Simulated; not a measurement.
Consider C2HAlB (SMILES [BH]1[C]2=[C-][Al]12) (charge −1).

```csv
atom,x (Å),y (Å),z (Å)
C,-0.0959,0.6341,0.6429
C,0.0907,0.1909,1.8472
Al,1.8501,-0.2814,0.5314
B,0.3677,0.8113,-0.7352
H,-0.1335,1.3368,-1.6970
```

Geometry: B3LYP-D3(BJ)/def2-SVPD.

The calculation used isolated molecule in a Gaussian basis; Kohn-Sham density functional theory, functional PBE0.

> What can the converged electron density and electron localisation function tell about the bonding?

C–C (1.30 Å): ρ at the midpoint is about 2.5 e/Å³; the ELF peaks at about 0.90 between the atoms; a short, multiple covalent bond.
C–B (1.46 Å): ρ at the midpoint is about 1.6 e/Å³; the ELF peaks at about 0.90 between the atoms: localised, covalent bonding.
C–Al (2.15 Å): the density is about 0.4 e/Å³ at the midpoint; the ELF peaks at about 0.65 in the valence shell of C, 0.7 Å from its nucleus, and is about 0.40 at the midpoint.
Al–B (2.24 Å): ρ at the midpoint is about 0.44 e/Å³; the ELF peaks at about 0.85 between the atoms, as expected for localised, covalent bonding.

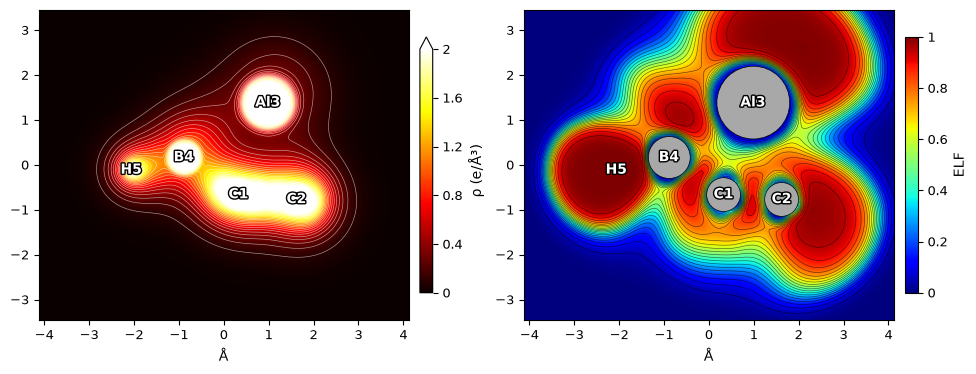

Computed electron density and electron localisation function on the molecular plane, in this order. Grey discs cover the atomic cores in the ELF map. 

Timing: the run behind this (5 atoms in its input) took 2.9 s on one thread of Intel Xeon 6975P-C (Granite Rapids). The command was `dft run input.yaml --threads 1 --pin off --max-ram 2610MiB --events-out events.jsonl --progress --plain --runs-dir runs`. The host was shared with other jobs. The program was a development build.
